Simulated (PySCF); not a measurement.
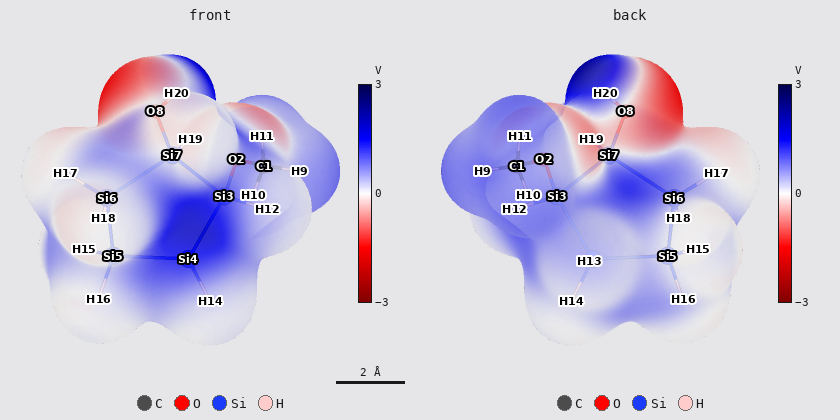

Figure. CH12O2Si5. The electrostatic potential painted on the density surface at 0.002 e/bohr³, seen from the front and from behind; the colour scale runs from red (negative) to blue (positive).

Geometry: GFN2-xTB.

All numbers below come from PBE0/pcSseg-1, SCF density, gas phase, non-relativistic (PySCF).

```yaml
atoms:
  - { symbol: C, position_ang: [-3.0005, 0.8146, -0.9231] }
  - { symbol: O, position_ang: [-1.6613, 1.1324, -0.7127] }
  - { symbol: Si, position_ang: [-0.3456, 0.2727, -1.1933] }
  - { symbol: Si, position_ang: [-0.3716, -1.8849, -0.2877] }
  - { symbol: Si, position_ang: [1.3320, -1.9580, 1.3172] }
  - { symbol: Si, position_ang: [2.5656, 0.0253, 1.1513] }
  - { symbol: Si, position_ang: [1.3307, 1.5000, -0.1541] }
  - { symbol: O, position_ang: [0.7011, 2.5050, 0.9742] }
  - { symbol: H, position_ang: [-3.2518, 0.8870, -1.9841] }
  - { symbol: H, position_ang: [-3.2172, -0.2012, -0.5831] }
  - { symbol: H, position_ang: [-3.6137, 1.5205, -0.3612] }
  - { symbol: H, position_ang: [-0.3585, 0.2497, -2.6711] }
  - { symbol: H, position_ang: [-1.6800, -2.2463, 0.2912] }
  - { symbol: H, position_ang: [-0.2053, -2.9228, -1.3172] }
  - { symbol: H, position_ang: [0.7641, -2.1519, 2.6609] }
  - { symbol: H, position_ang: [2.1637, -3.1581, 1.1499] }
  - { symbol: H, position_ang: [2.9830, 0.5430, 2.4596] }
  - { symbol: H, position_ang: [3.8474, -0.2671, 0.4870] }
  - { symbol: H, position_ang: [2.0974, 2.3388, -1.0949] }
  - { symbol: H, position_ang: [-0.0847, 3.0118, 0.7882] }
```

Q: Which sites attract a positive test charge, and which a negative one?

A: A positive charge is drawn to the negative regions and a negative charge to the positive ones. The most negative region (about −1.4 V) lies over O8, the most positive (about +2.1 V) over H20. O8 is a likely acceptor of a hydrogen bond.

Q: How polar is the molecule by this calculation?

A: Its dipole moment is 2.31 D.

Cost: the PBE0/pcSseg-1 NMR shielding run behind this (20 atoms in its input) took 2.3 min on one thread of AMD EPYC, with a peak memory of 1.1 GiB. The host was shared with other jobs, which can slow a run.
